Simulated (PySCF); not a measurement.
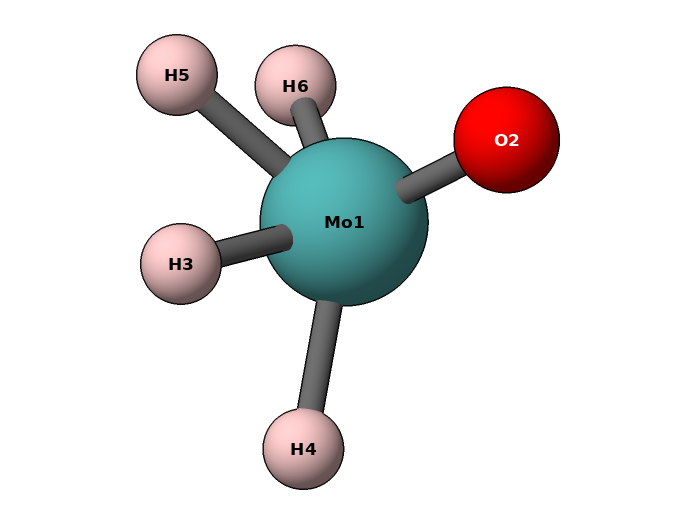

The questions are on Mulliken charges. The species is neutral and a spin singlet. The geometry was computed by an optimisation with PBE0/def2-TZVP with core potentials. Method: RKS-based PBE0, Mo def2-TZVP with ECP28, O def2-TZVP, H def2-TZVP; scalar-relativistic core potentials; density fitting (PySCF 2.14.0).

Which atom carries the highest charge (most positive or least negative)?

Answer. Mo1 (0.38 e).

And the lowest?

Answer. O2 (−0.50 e).

Give the Mulliken charges atom by atom.

| atom | value (e) |
| --- | --- |
| Mo1 | 0.38 |
| O2 | −0.50 |
| H3 | 0.09 |
| H4 | −0.03 |
| H5 | 0.09 |
| H6 | −0.03 |

Mulliken values depend strongly on the basis set and can even reverse the polarity of a bond. The search tried a few shapes and spins; others may lie lower.

Timing: the PySCF run behind this (6 atoms in its input) needed 36 s of wall time on 4 threads (processor not recorded).
